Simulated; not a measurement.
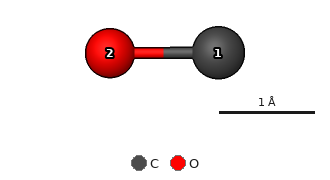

The structure as given in the input (ball-and-stick view, seen at a tilt; atoms are numbered from 1 in the order of the input). Bond lengths as drawn: C–O 1.14 Å.

**Run report: CO, geometry relaxation**

- system: CO
- method: RKS SPW92 (LDA)/def2-SVPD

Figures and captions count atoms from 1; the log counts them from 0 in places.

## The input
```yaml
crystal:
  periodic: [false, false, false]
  atoms:
    - { symbol: C, position_ang: [0.0, 0.0, 0.189082] }
    - { symbol: O, position_ang: [0.0, 0.0, 1.330918] }
basis:
  gaussian: { orbitals: def2-SVPD }
hamiltonian:
  xc: lda
output:
  forces: true
relax:
  f_tol: 0.003
  max_steps: 120
```

Machine: 1 thread of Arm Neoverse V2, 112 GiB of memory available, shared host.

Launched with:
```bash
dft run input.yaml --threads 1 --pin off --max-ram 2560MiB --backend cpu --events-out ev --progress --plain --runs-dir out
```

## Log
```
The last accepted step is kept in [file] (removed where the run ends without a failure and the disk answers)
Engine: dft, aarch64-unknown-linux-gnu
Functional definition: SPW92
  exchange = slater_x
  correlation = pw_c
354 factors; their error is unknown
mean field evaluation 1: about -3054.7851 eV, gradient 3.4e1 eV
mean field evaluation 2: about -3042.3140 eV, gradient 9.0e1 eV
mean field evaluation 4: about -3056.8221 eV, gradient 1.3e0 eV
mean field evaluation 8: about -3056.8047 eV, gradient 3.4e-2 eV
mean field -3056.80470517 eV, -112.3355009383 hartree, gradient 1.2e-5 eV, S^2 0.000000; 0 other end points of the search recorded, 0 dependent functions left out
the calculation of the forces begins
reference -3056.80473566 eV, -112.3355020587 hartree; 7, 7 occupied and 36, 36 virtual orbitals, 354 factors
relax step   1: F+E_penalty+E_count = -3056.80470517 eV  Δ(F+E_penalty+E_count) = +0.000e0 eV  max|allowed force component| = 8.762e-1 eV/Å  Δτ_max = 0.0000 Å  (24 SCF iters, accepted)
these checks for a lower state are left out or cut short: starts, cluster_reference, orbital_swaps, neighbouring_geometries, increment
354 factors; their error is unknown
mean field evaluation 16: about -3056.8295 eV, gradient 1.4e-3 eV
mean field -3056.80796562 eV, -112.3356207576 hartree, gradient 5.7e-6 eV, S^2 0.000000; 0 other end points of the search recorded, 0 dependent functions left out
the calculation of the forces begins
reference -3056.80799613 eV, -112.3356218789 hartree; 7, 7 occupied and 36, 36 virtual orbitals, 354 factors
relax step   2: F+E_penalty+E_count = -3056.80796562 eV  Δ(F+E_penalty+E_count) = -3.260e-3 eV  max|allowed force component| = 3.469e-3 eV/Å  Δτ_max = 0.0037 Å  (26 SCF iters, accepted)
these checks for a lower state are left out or cut short: starts, cluster_reference, orbital_swaps, neighbouring_geometries, increment
354 factors; their error is unknown
mean field -3056.80796567 eV, -112.3356207594 hartree, gradient 6.8e-6 eV, S^2 0.000000; 0 other end points of the search recorded, 0 dependent functions left out
the calculation of the forces begins
reference -3056.80799618 eV, -112.3356218808 hartree; 7, 7 occupied and 36, 36 virtual orbitals, 354 factors
relax step   3: F+E_penalty+E_count = -3056.80796567 eV  Δ(F+E_penalty+E_count) = -4.935e-8 eV  max|allowed force component| = 6.270e-5 eV/Å  Δτ_max = 0.0000 Å  (17 SCF iters, accepted)
354 factors; their error is unknown
mean field evaluation 32: about -3056.2205 eV, gradient 1.6e1 eV
```

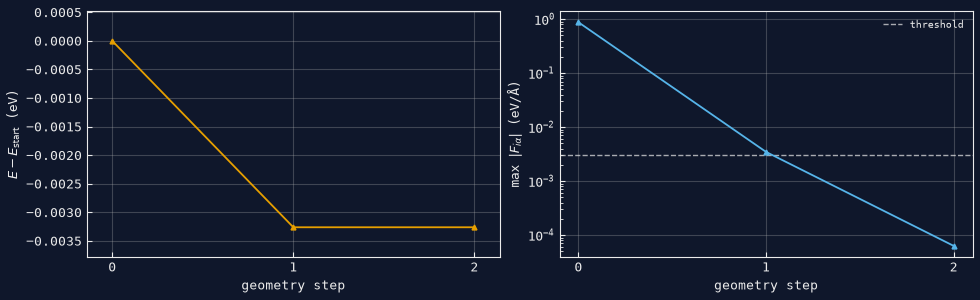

Progress of the relaxation, step by step (the first geometry is step 0 here and step 1 in the log). No atom moves by more than 0.005 Å after the best rigid fit. Distances before and after: C1–O2 1.142 → 1.134 Å. After 2 geometry steps the energy has fallen by 0.003 eV. The largest force component goes from 0.88 to under 0.0001 eV/Å. (Atoms are counted from 1 in the order of the input.)

```
mean field -3056.80796567 eV, -112.3356207594 hartree, gradient 6.5e-6 eV, S^2 0.000000; 1 other end points of the search recorded, 0 dependent functions left out
the calculation of the forces begins
reference -3056.80799618 eV, -112.3356218808 hartree; 7, 7 occupied and 36, 36 virtual orbitals, 354 factors
Total energy: -3056.80799618 eV, -112.3356218808 hartree
Atom 0 at     0.000000    -0.000000     0.192771 Å, force     0.000000    -0.000000    -0.000063 eV/Å
Atom 1 at    -0.000000     0.000000     1.327229 Å, force    -0.000000     0.000000     0.000063 eV/Å
Dipole moment:     0.000000     0.000000     0.048686 e Å
```

## Trajectory as extended XYZ (Å, eV, eV/Å), 3 frames, from step=1 to step=3
```
2
Properties=species:S:1:pos:R:3:forces:R:3 step=1 energy=-3056.80471
C     0.0000    0.0000    0.1891    0.0000   0.0000   0.8762
O     0.0000    0.0000    1.3309    0.0000   0.0000  -0.8762
2
Properties=species:S:1:pos:R:3:forces:R:3 step=2 energy=-3056.80797
C     0.0000    0.0000    0.1928    0.0000   0.0000   0.0035
O     0.0000    0.0000    1.3272    0.0000   0.0000  -0.0035
2
Properties=species:S:1:pos:R:3:forces:R:3 step=3 energy=-3056.80797
C     0.0000    0.0000    0.1928    0.0000   0.0000  -0.0001
O     0.0000    0.0000    1.3272    0.0000   0.0000   0.0001
```

## Key numbers

- outcome: converged
- total energy: −3056.8080 eV
- mean-field energy: −3056.8080 eV
- largest force (length of the vector) at the end: under 0.001 eV/Å
- wall time: 0.88 s
- peak memory: 0.079 GiB
